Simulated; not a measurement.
BH₂Cl₂F: several calculations on one system

**1. Relaxation**

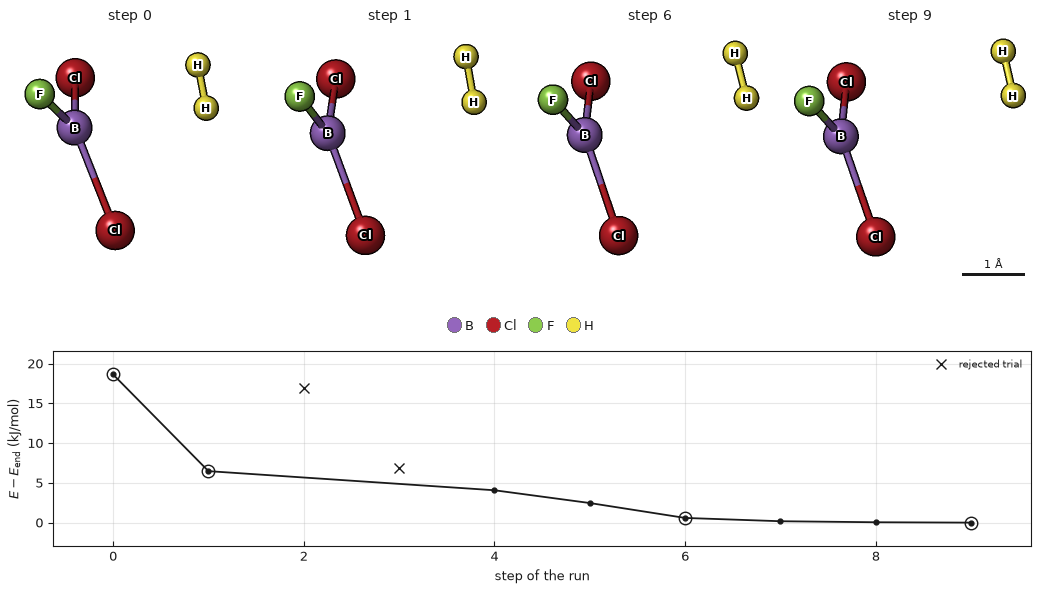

Frames of a relaxation of BH$_{2}$Cl$_{2}$F, marked on the history of the run. A ball-and-stick model, seen at a tilt.

The run was meant to prepare an end point of a later path (reaction) calculation, from a guessed geometry; whether the relaxed structure still is that end point isn't judged here.

Method: RKS PBE0/def2-SVP. (no spin polarisation; force threshold 0.03 eV/Å; at most 50 steps)

**Describe the path.**

The atom that moves furthest after the best rigid fit is an H atom (0.55 Å). Largest moves by element: H 0.55 Å, Cl 0.36 Å, B 0.28 Å, F 0.22 Å. Some distances before and after: B–Cl 1.815 → 1.743 Å, H–H 0.718 → 0.761 Å. The energy falls by 18.6 kJ/mol in 7 accepted moves (9 points after the start). The largest force component goes from 1.6 to 0.018 eV/Å. The line search rejected the trial steps at points 2, 3 of the run, counted from 0. Cost: 28 s on 1 thread of Arm Neoverse V2 (shared host), peak memory 0.14 GiB. From step 0 to 1: an H atom moves most (0.20 Å), energy −12.2 kJ/mol. From step 1 to 6: an H atom moves most (0.24 Å), energy −5.89 kJ/mol. From step 6 to 9: an H atom moves most (0.15 Å), energy −0.59 kJ/mol.

```csv
step,"E − E(0), kJ/mol","largest force component, eV/Å",note
0,0.00,1.5793,
1,-12.16,0.9121,
2,-1.69,1.5246,rejected
3,-11.73,0.8409,rejected
4,-14.56,0.7531,
5,-16.17,0.7153,
6,-18.04,0.1880,
7,-18.46,0.0518,
8,-18.58,0.0205,
9,-18.63,0.0183,
```

Limits of the set-up: the start holds two separate molecules, 2.3 Å apart at their closest, whose relative position is a soft coordinate and is computed without a dispersion correction.

**2. Relaxation**

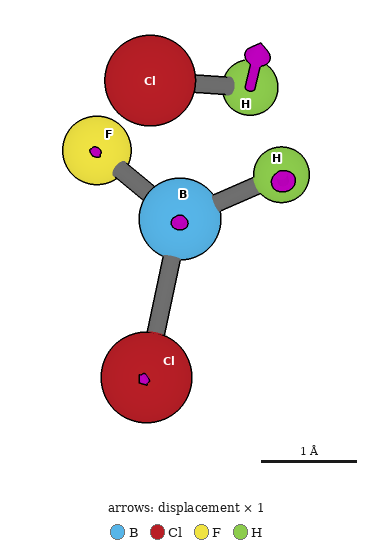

This is a relaxation of BH2Cl2F. The starting structure is drawn; purple arrows show the displacements, at their true length. The two geometries are superimposed by the best rigid fit.

Style: ball-and-stick. Shown from a free direction.

The run was meant to prepare an end point of a later path (reaction) calculation, from a guessed geometry; whether the relaxed structure still is that end point isn't judged here.

These are results of an electronic-structure code, RKS PBE0/def2-SVP, not measurements.

Input file:
```yaml
crystal:
  periodic: [false, false, false]
  atoms:
    - { symbol: B, position_ang: [-0.091917, -0.446771, -0.440113] }
    - { symbol: Cl, position_ang: [-0.088899, 0.015163, 2.587682] }
    - { symbol: F, position_ang: [1.051843, 0.148424, -0.672777] }
    - { symbol: Cl, position_ang: [-1.57225, 0.280596, -0.998686] }
    - { symbol: H, position_ang: [-0.105393, -1.524346, 0.081024] }
    - { symbol: H, position_ang: [-0.021784, -1.121867, 1.89917] }
basis:
  gaussian: { orbitals: def2-SVP }
hamiltonian:
  xc: pbe0
relax:
  f_tol: 0.03
  max_steps: 50
```

Run as
```bash
dft run input.yaml --threads 1 --pin off --max-ram 2048MiB --backend cpu --events-out ev --progress --plain --runs-dir out
```

What happened in the run?

Answer. The atom that moves furthest after the best rigid fit is H6 (0.78 Å). Largest moves by element: H 0.78 Å, B 0.19 Å, Cl 0.12 Å, F 0.10 Å. Near-neighbour distances that change, for instance: Cl2–H6 1.331 → 1.287 Å, B1–Cl4 1.741 → 1.747 Å, B1–H5 1.197 → 1.202 Å. Over 10 accepted moves (13 points after the start) the energy falls by 2.28 kcal/mol. Largest force component: 1 eV/Å at the start, 0.0043 eV/Å at the end. The line search rejected the trial steps at points 2, 8, 10 of the run, counted from 0.

**3. Path**

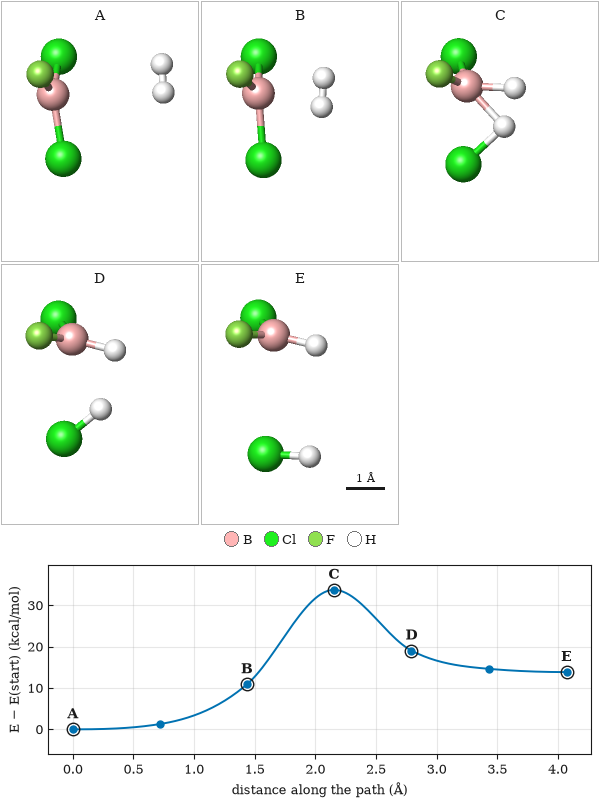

A nudged-elastic-band calculation for BH₂Cl₂F, made up at the start of BCl$_{2}$F and H$_{2}$. Images are numbered from 0 (start) to 6 (end). Frames A to E are images 0, 2, 3, 4, 6. The picture is a ball-and-stick view, seen at a tilt.

Theory: RKS PBE0/def2-SVP.

The input:
```yaml
crystal:
  periodic: [false, false, false]
  atoms:
    - { symbol: B, position_ang: [-0.036113, 0.539693, 0.108664] }
    - { symbol: Cl, position_ang: [-0.00883, 0.996469, 1.790587] }
    - { symbol: F, position_ang: [1.087804, 0.225141, -0.487404] }
    - { symbol: Cl, position_ang: [-1.521569, 0.504647, -0.802766] }
    - { symbol: H, position_ang: [-0.251011, -2.56951, 0.567959] }
    - { symbol: H, position_ang: [-0.098681, -2.345243, 1.27926] }
basis:
  gaussian: { orbitals: def2-SVP }
hamiltonian:
  xc: pbe0
neb:
  order_check: false
  images: 5
  f_tol: 0.05
  max_iterations: 60
  final_atoms:
    - { symbol: B, position_ang: [-0.11637919, -0.35776692, -0.62468859] }
    - { symbol: Cl, position_ang: [-0.05609795, -0.13976489, 2.55966875] }
    - { symbol: F, position_ang: [1.06728058, 0.19787076, -0.73168385] }
    - { symbol: Cl, position_ang: [-1.53530885, 0.60338963, -0.96597829] }
    - { symbol: H, position_ang: [-0.21480953, -1.52934604, -0.37268098] }
    - { symbol: H, position_ang: [0.02691495, -1.42318555, 2.59166295] }
  initial_path:
    images:
      - { positions_ang: [[-0.036113, 0.539693, 0.108664], [-0.00883, 0.996469, 1.790587], [1.087804, 0.225141, -0.487404], [-1.521569, 0.504647, -0.802766], [-0.251011, -2.56951, 0.567959], [-0.098681, -2.345243, 1.27926]] }
      - { positions_ang: [[-0.02260103, 0.36417572, 0.07784911], [-0.00184275, 0.641156, 1.93527844], [1.10690698, 0.1576901, -0.54089171], [-1.55086905, 0.35945676, -0.83741431], [-0.23511765, -2.18031073, 0.5233537], [-0.1248765, -1.99097085, 1.29812477]] }
      - { positions_ang: [[-0.00908905, 0.18865843, 0.04703422], [0.00514449, 0.28584301, 2.07996988], [1.12600996, 0.0902392, -0.59437942], [-1.5801691, 0.21426652, -0.87206262], [-0.21922429, -1.79111146, 0.47874839], [-0.151072, -1.6366987, 1.31698954]] }
      - { positions_ang: [[0.00442292, 0.01314115, 0.01621933], [0.01213174, -0.06946999, 2.22466131], [1.14511294, 0.02278829, -0.64786712], [-1.60946916, 0.06907628, -0.90671093], [-0.20333094, -1.40191219, 0.43414309], [-0.1772675, -1.28242654, 1.33585432]] }
      - { positions_ang: [[-0.03584445, -0.11049487, -0.19741664], [-0.01061149, -0.09290162, 2.33633046], [1.11916882, 0.08114912, -0.67580603], [-1.58474905, 0.24718073, -0.92646671], [-0.20715714, -1.44439014, 0.16520173], [-0.10920668, -1.32934621, 1.7544572]] }
      - { positions_ang: [[-0.07611182, -0.23413089, -0.41105261], [-0.03335472, -0.11633326, 2.44799961], [1.0932247, 0.13950994, -0.70374494], [-1.56002895, 0.42528518, -0.9462225], [-0.21098334, -1.48686809, -0.10373962], [-0.04114587, -1.37626588, 2.17306007]] }
      - { positions_ang: [[-0.11637919, -0.35776692, -0.62468859], [-0.05609795, -0.13976489, 2.55966875], [1.06728058, 0.19787076, -0.73168385], [-1.53530885, 0.60338963, -0.96597829], [-0.21480953, -1.52934604, -0.37268098], [0.02691495, -1.42318555, 2.59166295]] }
```

Launched with:
```bash
dft run input.yaml --threads 1 --pin off --max-ram 2048MiB --backend cpu --events-out ev --progress --plain --runs-dir out
```

### Read off the barrier and say what moves.

The highest point, image 3, lies 33.8 kcal/mol above the start and 19.9 kcal/mol above the end; the end is at +13.9 kcal/mol relative to the start. Breaking: B–Cl (1.74 → 3.19 Å), H–H (0.76 → 2.98 Å). Forming: B–H (3.15 → 1.20 Å), Cl–H (3.38 → 1.29 Å). The band converged in 52 iterations. The largest component of the band force went from 5.5 to 0.026 eV/Å. The climbing image converged on the top of the path. Its vibrational analysis gives one imaginary mode (867i cm⁻¹), as a transition state must have.

Limits of the set-up: the start holds two separate molecules, 3.1 Å apart at their closest, whose relative position is a soft coordinate and is computed without a dispersion correction.
